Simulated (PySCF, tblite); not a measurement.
# CH₆N+: changes of charge

Wanted: changes of charge for CH₆N+ (`C[NH3+]`).

Programs: tblite 0.8.0 and PySCF 2.14.0, with routines of our own; each step states its level. All values are computed. Atoms count from 0.

## 1. The starting structure

8 atoms, charge 1, multiplicity 1; geometry from: start built from the parent or by distance geometry.

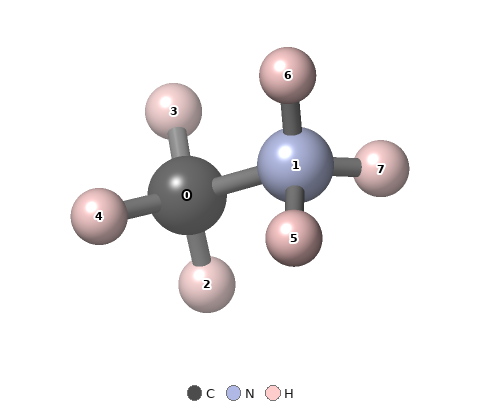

The starting geometry (carbon dark grey, nitrogen light blue, hydrogen pink).

## 2. Optimising the geometry with GFN2-xTB

What the job is given:

```
{"job": {"kind": "relax", "xc": "GFN2-xTB", "basis": "xTB"}, "charge": 1, "multiplicity": 1}
C     -0.706100     0.099300    -0.014300
N      0.721400    -0.054700    -0.016700
H     -1.134400    -0.555100    -0.796500
H     -0.890200     1.191900    -0.208100
H     -1.174900    -0.255800     0.963600
H      0.848200    -1.050600     0.349100
H      1.197800     0.631400     0.615300
H      1.156300     0.012600    -0.941600
```

Run with:

```
$ OMP_NUM_THREADS=1 python redox_run.py task.json out
```

The driver reads the jobs from task.json and runs them one after another.

Output:

```text
step      E/eV     max force
  0    -208.35332    2.670
  1    -208.49937    0.797
  2    -208.52973    0.644
  3    -208.57359    0.492
  4    -208.58793    0.408
  5    -208.59740    0.250
  6    -208.60047    0.217
  7    -208.60192    0.102
  8    -208.60251    0.080
  9    -208.60313    0.087
 10    -208.60359    0.092
 11    -208.60399    0.057
 12    -208.60440    0.070
 13    -208.60494    0.071
 14    -208.60547    0.091
 15    -208.60585    0.058
 16    -208.60613    0.052
 17    -208.60650    0.063
 18    -208.60707    0.107
 19    -208.60779    0.121
 20    -208.60849    0.081
 21    -208.60910    0.061
 22    -208.60968    0.068
 23    -208.61024    0.090
 24    -208.61058    0.060
 25    -208.61069    0.021
 26    -208.61072    0.018
 27    -208.61074    0.015
 28    -208.61076    0.010
```

Step by step:

```
step  energy from step 0 (eV)  largest force (eV/Å)
   0                   0.0000                2.6697
   1                  -0.1461                0.7970
   2                  -0.1764                0.6441
   3                  -0.2203                0.4921
   4                  -0.2346                0.4081
   5                  -0.2441                0.2499
   6                  -0.2472                0.2172
   7                  -0.2486                0.1021
   8                  -0.2492                0.0801
   9                  -0.2498                0.0871
  10                  -0.2503                0.0924
  11                  -0.2507                0.0565
  12                  -0.2511                0.0700
  13                  -0.2516                0.0706
  14                  -0.2522                0.0909
  15                  -0.2525                0.0576
  16                  -0.2528                0.0516
  17                  -0.2532                0.0629
  18                  -0.2537                0.1066
  19                  -0.2545                0.1211
  20                  -0.2552                0.0811
  21                  -0.2558                0.0614
  22                  -0.2564                0.0682
  23                  -0.2569                0.0904
  24                  -0.2573                0.0599
  25                  -0.2574                0.0206
  26                  -0.2574                0.0179
  27                  -0.2574                0.0147
  28                  -0.2574                0.0095
```

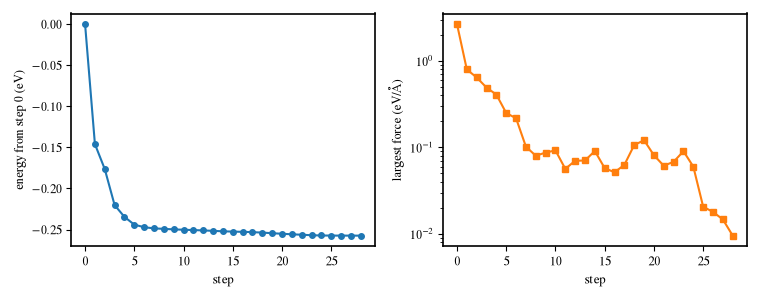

Energy and largest force along the relaxation.

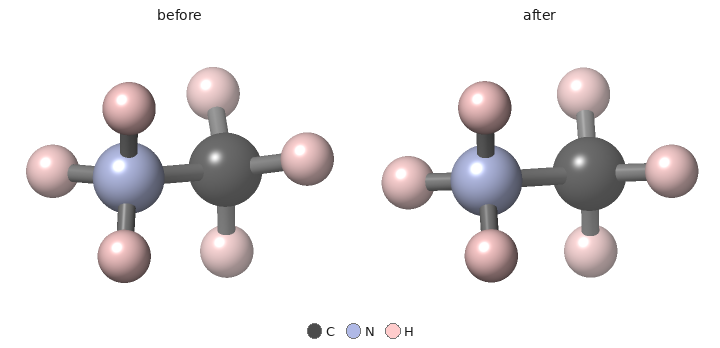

The geometry before (left) and after (right).

Distances of close pairs at the start and the end, largest changes first:

```
 bond  before (Å)  after (Å)  change (Å)
C0–H4       1.141      1.088      -0.053
C0–N1       1.436      1.485      +0.049
N1–H5       1.069      1.029      -0.039
C0–H3       1.125      1.088      -0.037
C0–H2       1.106      1.088      -0.018
N1–H6       1.047      1.029      -0.018
N1–H7       1.024      1.029      +0.005
```

The end geometry stands in the next job.

## 3. Vibrational analysis with GFN2-xTB

What the job is given:

```
{"job": {"kind": "ir", "xc": "GFN2-xTB", "basis": "xTB"}, "charge": 1, "multiplicity": 1}
C     -0.728082     0.103530    -0.021228
N      0.742248    -0.099944     0.009203
H     -1.181699    -0.562687    -0.751731
H     -0.957376     1.131677    -0.292707
H     -1.153417    -0.105441     0.957791
H      0.966410    -1.070434     0.268060
H      1.178683     0.529346     0.696684
H      1.151348     0.092778    -0.915202
```

Output:

```text
mode    cm-1     km/mol
  1     300.5      0.00
  2     877.6     58.50
  3     877.9     58.54
  4    1018.5      5.63
  5    1184.8      9.89
  6    1185.0      9.84
  7    1366.0    197.43
  8    1424.9     12.48
  9    1430.8    105.47
 10    1431.2    105.77
 11    1444.9     14.95
 12    1445.1     15.03
 13    3070.3      0.25
 14    3072.8      1.42
 15    3073.7      1.40
 16    3232.7    107.78
 17    3233.1    107.79
 18    3245.6     32.01
ZPE 196.878  H(298)-E 208.494  G(298)-E 138.749 kJ/mol  S 233.92 J/(mol K)
```

The strongest bands and the atoms that carry them (share of the mass-weighted mode):

```csv
cm⁻¹,km/mol,atoms
878,58.5,"H5 37 %, H3 19 %, H7 17 %"
878,58.5,"H6 33 %, H7 24 %, H2 17 %, H4 13 %"
1366,197.4,"H6 21 %, H7 21 %, H5 21 %, N1 14 %"
1431,105.5,"H6 44 %, H7 37 %"
1431,105.8,"H5 51 %, H7 23 %, H6 17 %"
3233,107.8,"H5 47 %, H6 45 %"
3233,107.8,"H7 59 %, H6 18 %, H5 14 %"
3246,32.0,"H7 34 %, H5 33 %, H6 31 %"
```

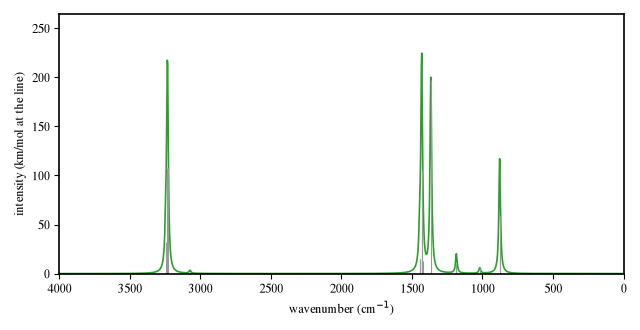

The infrared spectrum from these modes, unscaled. Lines are broadened to a width of 14 cm⁻¹ (Lorentzian).

## 4. Relaxing the molecule at PBE0-D3(BJ)/def2-SVP

The job, as its differences from that of step 3:

```diff
@@ -1,2 +1,2 @@
-{"job": {"kind": "ir", "xc": "GFN2-xTB", "basis": "xTB"}, "charge": 1, "multiplicity": 1}
+{"job": {"xc": "PBE0", "basis": "def2-SVP", "d3": "d3bj", "grid": 1, "kind": "geom"}, "charge": 1, "multiplicity": 1}
 C     -0.728082     0.103530    -0.021228
```

Output:

```text
step   0  E = -96.03028707  max force = 0.006885
step   1  E = -96.03094012  max force = 0.002780
step   2  E = -96.03094917  max force = 0.000141
optimisation converged
```

Run time: 3.4 s. Hardware: 1 thread of Arm Neoverse N1, shared host.

Relaxation path:

| step | energy from step 0 (eV) | largest force component (eV/Å) |
| --- | --- | --- |
| 0 | 0.0000 | 0.3540 |
| 1 | -0.0178 | 0.1430 |
| 2 | -0.0180 | 0.0073 |

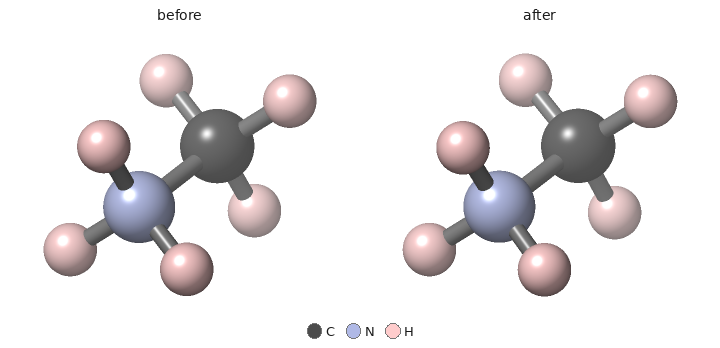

The geometry before (left) and after (right).

Distances of close pairs at the start and the end, largest changes first:

```csv
bond,before (Å),after (Å),change (Å)
C0–H4,1.088,1.096,+0.009
C0–H2,1.088,1.096,+0.009
C0–H3,1.088,1.096,+0.009
C0–N1,1.485,1.492,+0.007
N1–H6,1.029,1.029,-0.000
N1–H5,1.029,1.029,-0.000
N1–H7,1.029,1.029,-0.000
```

The final coordinates are the input of the step that follows.

```
                         at the end point                   value
  point group (found at 0.08 Å tolerance)                     C3v
rotational constants (GHz, main isotopes)  84.058, 20.289, 20.288
```

## 5. Harmonic vibrations (CH6N+): PBE0-D3(BJ)/def2-SVP

What the job is given:

```
{"job": {"xc": "PBE0", "basis": "def2-SVP", "d3": "d3bj", "grid": 2, "kind": "hessian"}, "charge": 1, "multiplicity": 1}
C     -0.747360     0.107201    -0.025226
N      0.729631    -0.098604     0.012296
H     -1.179958    -0.573864    -0.767724
H     -0.951817     1.148051    -0.302865
H     -1.158629    -0.106626     0.968452
H      0.977433    -1.062664     0.273398
H      1.187629     0.522324     0.693200
H      1.167177     0.085093    -0.900845
```

Output:

```text
coarse grid: 5872 points
cycle   1  E = -96.0107962260  dE =  2.644e-01  |g| = 2.026e-01  |ddm| = 2.365e+00
cycle   2  E = -96.0165316094  dE = -5.735e-03  |g| = 1.885e-01  |ddm| = 4.241e-01
cycle   3  E = -96.0240178775  dE = -7.486e-03  |g| = 3.671e-02  |ddm| = 1.402e-01
cycle   4  E = -96.0242787488  dE = -2.609e-04  |g| = 4.146e-03  |ddm| = 2.618e-02
cycle   5  E = -96.0242822290  dE = -3.480e-06  |g| = 1.791e-03  |ddm| = 4.871e-03
final grid: 54432 points
cycle   6  E = -96.0309419742  dE = -1.625e-05  |g| = 4.547e-03  |ddm| = 1.115e-02
cycle   7  E = -96.0309407773  dE =  1.197e-06  |g| = 5.210e-03  |ddm| = 6.642e-03
cycle   8  E = -96.0309466860  dE = -5.909e-06  |g| = 3.072e-04  |ddm| = 3.500e-03
cycle   9  E = -96.0309467050  dE = -1.902e-08  |g| = 1.074e-04  |ddm| = 2.849e-04
cycle  10  E = -96.0309467076  dE = -2.559e-09  |g| = 1.447e-05  |ddm| = 8.125e-05
cycle  11  E = -96.0309467076  dE = -4.806e-11  |g| = 5.086e-07  |ddm| = 1.059e-05
converged SCF energy = -96.0309467076

mode    cm-1
  1     311.0
  2     914.1
  3     914.1
  4     991.5
  5    1266.8
  6    1266.8
  7    1445.4
  8    1476.7
  9    1476.8
 10    1516.7
 11    1635.8
 12    1635.9
 13    3105.1
 14    3233.4
 15    3233.6
 16    3426.2
 17    3513.7
 18    3514.0
ZPE 208.615  H(298)-E 220.105  G(298)-E 150.512 kJ/mol  S 233.42 J/(mol K)
```

Run time: 27 s. Hardware: 1 thread of Arm Neoverse N1, shared host; peak memory 0.81 GiB.

Zero-point energy 208.62 kJ/mol (xTB gave 196.88).

## 6. Single point (CH₆N+): M06-2X/ma-def2-TZVP

Geometry: PBE0-D3(BJ)/def2-SVP.

The job, as its differences from that of step 5:

```diff
@@ -1,2 +1,2 @@
-{"job": {"xc": "PBE0", "basis": "def2-SVP", "d3": "d3bj", "grid": 2, "kind": "hessian"}, "charge": 1, "multiplicity": 1}
+{"job": {"kind": "sp", "xc": "M06-2X", "basis": "ma-def2-TZVP", "grid": 3}, "charge": 1, "multiplicity": 1}
 C     -0.747360     0.107201    -0.025226
```

Output:

```text
coarse grid: 25136 points
cycle   1  E = -96.1719489272  dE =  3.716e-01  |g| = 2.664e-01  |ddm| = 1.567e+00
cycle   2  E = -96.1851243638  dE = -1.318e-02  |g| = 2.247e-01  |ddm| = 3.047e-01
cycle   3  E = -96.1947287780  dE = -9.604e-03  |g| = 3.365e-02  |ddm| = 1.071e-01
cycle   4  E = -96.1949356162  dE = -2.068e-04  |g| = 4.384e-03  |ddm| = 2.047e-02
cycle   5  E = -96.1949398771  dE = -4.261e-06  |g| = 1.801e-03  |ddm| = 3.612e-03
final grid: 86872 points
cycle   6  E = -96.1953018850  dE = -2.615e-06  |g| = 2.010e-03  |ddm| = 5.829e-03
cycle   7  E = -96.1953020501  dE = -1.651e-07  |g| = 1.865e-03  |ddm| = 1.813e-03
cycle   8  E = -96.1953027667  dE = -7.165e-07  |g| = 1.046e-04  |ddm| = 8.534e-04
cycle   9  E = -96.1953027688  dE = -2.107e-09  |g| = 4.728e-05  |ddm| = 7.009e-05
converged SCF energy = -96.1953027688
```

It took 7.1 s on 1 thread of Arm Neoverse N1, shared host; peak memory 0.53 GiB.

Orbitals, density, ELF and potential are computed afterwards from the orbital file.

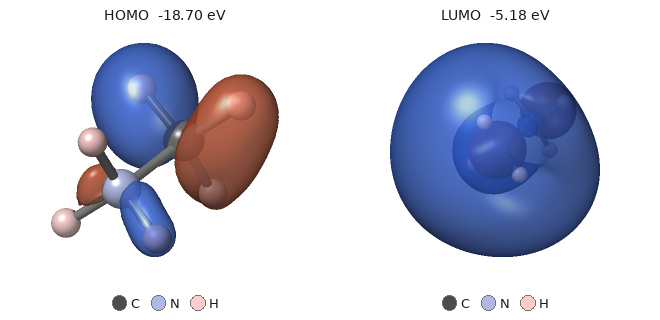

Frontier orbitals at M06-2X/ma-def2-TZVP; each surface holds 70 % of the orbital's density, blue and red mark the sign.

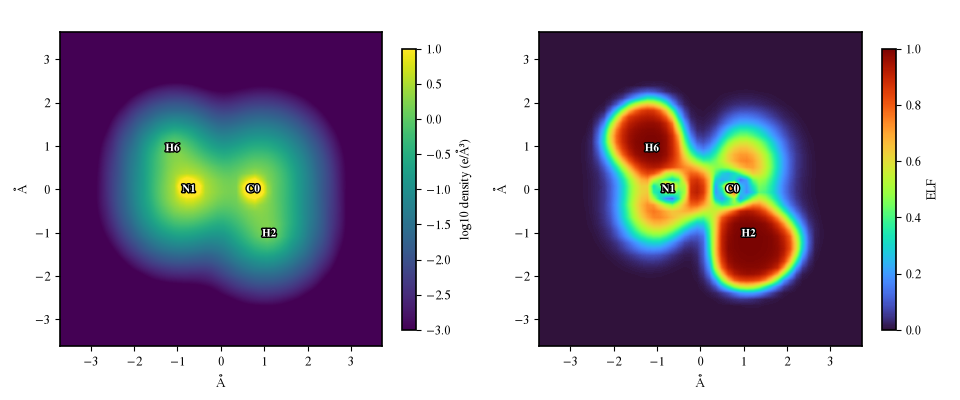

Density (left) and ELF (right) in a plane through or near 4 of the atoms.

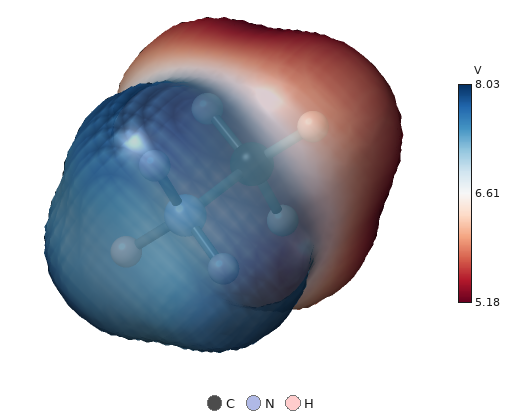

Electrostatic potential on the surface of density 0.002 e/bohr³; red is low, blue high. It runs from 5.18 to 8.03 V.

## 7. Single point (CH6N radical): M06-2X/ma-def2-TZVP

Geometry: PBE0-D3(BJ)/def2-SVP, that of another charge or spin state.

The job, as its differences from that of step 6:

```diff
@@ -1,2 +1,2 @@
-{"job": {"kind": "sp", "xc": "M06-2X", "basis": "ma-def2-TZVP", "grid": 3}, "charge": 1, "multiplicity": 1}
+{"job": {"kind": "sp", "xc": "M06-2X", "basis": "ma-def2-TZVP", "grid": 3}, "charge": 0, "multiplicity": 2}
 C     -0.747360     0.107201    -0.025226
```

Output:

```text
final grid: 86872 points
cycle   1  E = -96.3405645197  dE = -3.543e-03  |g| = 8.206e-02  |ddm| = 1.574e+00
cycle   2  E = -96.3402047654  dE =  3.598e-04  |g| = 9.142e-02  |ddm| = 4.163e-01
cycle   3  E = -96.3434419164  dE = -3.237e-03  |g| = 3.174e-03  |ddm| = 2.215e-01
cycle   4  E = -96.3434482006  dE = -6.284e-06  |g| = 1.401e-03  |ddm| = 2.831e-02
cycle   5  E = -96.3434496720  dE = -1.471e-06  |g| = 5.937e-04  |ddm| = 1.225e-02
cycle   6  E = -96.3434500307  dE = -3.587e-07  |g| = 1.429e-04  |ddm| = 6.000e-03
cycle   7  E = -96.3434500743  dE = -4.352e-08  |g| = 4.233e-05  |ddm| = 3.730e-03
cycle   8  E = -96.3434500782  dE = -3.982e-09  |g| = 1.213e-05  |ddm| = 1.234e-03
converged SCF energy = -96.3434500782
```

Run time: 13 s. Hardware: 1 thread of Arm Neoverse N1, shared host; peak memory 0.53 GiB.

## 8. Optimising the geometry with GFN2-xTB

This step treats CH6N radical, labelled `N.[CH3]` (the label fixes atoms and charge, not where charge and spin sit).

What the job is given:

```
{"job": {"kind": "relax", "xc": "GFN2-xTB", "basis": "xTB"}, "charge": 0, "multiplicity": 2}
C     -0.731100     0.101100    -0.030500
N      0.718900    -0.089900    -0.010700
H     -1.162500    -0.581500    -0.764500
H     -0.954300     1.162700    -0.323500
H     -1.161900    -0.110500     0.979800
H      0.966400    -1.064400     0.264600
H      1.188100     0.528200     0.682200
H      1.178600     0.094100    -0.895800
```

Output:

```text
step      E/eV     max force
  0    -212.38975   11.424
  1    -214.93034    3.899
  2    -215.48444    4.280
  3    -216.31410    3.746
  4    -216.57405    3.581
  5    -217.09209    1.719
  6    -217.20481    0.812
  7    -217.24550    0.572
  8    -217.28541    0.461
  9    -217.30229    0.316
 10    -217.31605    0.371
 11    -217.33337    0.436
 12    -217.35344    0.534
 13    -217.38104    0.579
 14    -217.40676    0.358
 15    -217.41671    0.136
 16    -217.41828    0.152
 17    -217.41958    0.139
 18    -217.42182    0.095
 19    -217.42337    0.048
 20    -217.42422    0.053
 21    -217.42522    0.106
 22    -217.42568    0.089
 23    -217.42599    0.041
 24    -217.42612    0.009
```

Step by step:

```csv
step,energy from step 0 (eV),largest force (eV/Å)
0,0.0000,11.4245
1,-2.5406,3.8987
2,-3.0947,4.2802
3,-3.9244,3.7458
4,-4.1843,3.5812
5,-4.7023,1.7186
6,-4.8151,0.8118
7,-4.8558,0.5723
8,-4.8957,0.4610
9,-4.9125,0.3157
10,-4.9263,0.3710
11,-4.9436,0.4364
12,-4.9637,0.5345
13,-4.9913,0.5792
14,-5.0170,0.3576
15,-5.0270,0.1361
16,-5.0285,0.1523
17,-5.0298,0.1388
18,-5.0321,0.0950
19,-5.0336,0.0485
20,-5.0345,0.0527
21,-5.0355,0.1058
22,-5.0359,0.0888
23,-5.0362,0.0406
24,-5.0364,0.0086
```

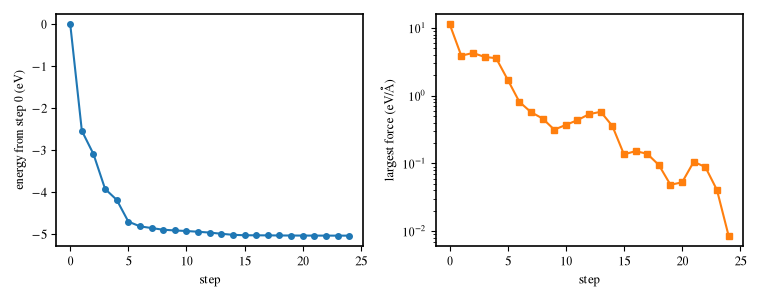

Energy and force, step by step.

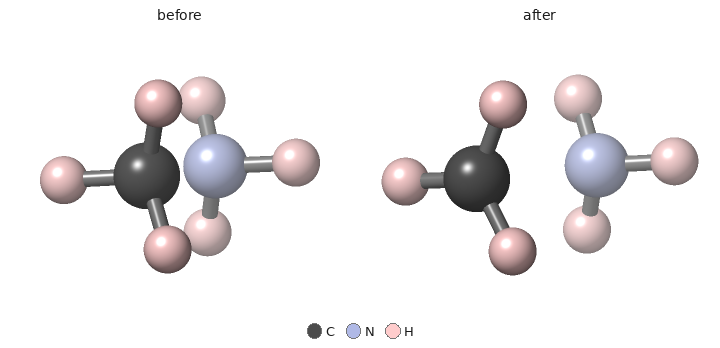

The geometry before (left) and after (right).

Distances of close pairs at the start and the end, largest changes first:

| bond | before (Å) | after (Å) | change (Å) |
| --- | --- | --- | --- |
| C0–N1 | 1.463 | 2.535 | +1.073 |
| C0–H3 | 1.124 | 1.066 | -0.057 |
| C0–H4 | 1.119 | 1.066 | -0.052 |
| N1–H5 | 1.042 | 1.011 | -0.031 |
| N1–H6 | 1.040 | 1.011 | -0.029 |
| C0–H2 | 1.091 | 1.066 | -0.025 |
| N1–H7 | 1.014 | 1.011 | -0.003 |

The end geometry stands in the next job.

## 9. Infrared spectrum with GFN2-xTB

What the job is given:

```
{"job": {"kind": "ir", "xc": "GFN2-xTB", "basis": "xTB"}, "charge": 0, "multiplicity": 2}
C     -1.354410     0.193707    -0.049917
N      1.155762    -0.155372     0.023294
H     -1.500941    -0.551187    -0.798727
H     -1.270157     1.217959    -0.334574
H     -1.479479    -0.061409     0.977853
H      1.371719    -1.110070     0.276581
H      1.579092     0.467040     0.698209
H      1.540633     0.039066    -0.891163
```

Output:

```text
mode    cm-1     km/mol
  1      59.3      0.02
  2     134.4     66.27
  3     142.7      9.60
  4     148.4     60.43
  5     297.9      0.02
  6     302.4      0.03
  7     439.7     38.92
  8    1061.5     98.08
  9    1366.3      0.97
 10    1367.7      0.97
 11    1568.0     29.14
 12    1568.8     29.12
 13    3159.6      0.07
 14    3247.6     35.10
 15    3248.2     34.79
 16    3431.0      1.43
 17    3493.6      1.27
 18    3494.3      1.23
ZPE 170.655  H(298)-E 190.954  G(298)-E 100.535 kJ/mol  S 303.27 J/(mol K)
```

Which atoms move in the most intense modes:

```
cm⁻¹  km/mol                               atoms
 134    66.3                    H6 51 %, H5 34 %
 148    60.4                    H7 58 %, H5 19 %
 440    38.9           H2 30 %, H4 30 %, H3 29 %
1062    98.1  H7 27 %, H5 27 %, H6 27 %, N1 18 %
1568    29.1                    H7 52 %, H5 32 %
1569    29.1           H6 53 %, H5 31 %, H7 10 %
3248    35.1           H2 49 %, H3 41 %, C0 10 %
3248    34.8  H4 60 %, H3 19 %, H2 12 %, C0 10 %
```

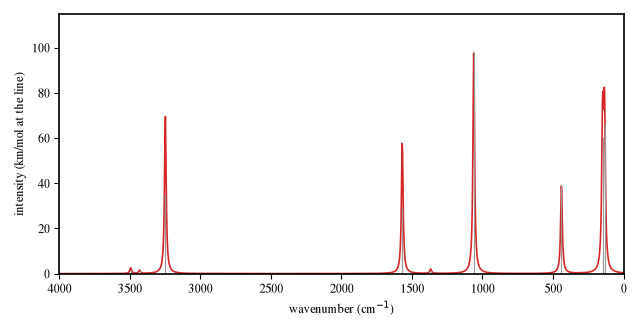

The infrared spectrum from these modes, unscaled. Lines are broadened to a width of 14 cm⁻¹ (Lorentzian).

(Continued in part 2 of 3.)
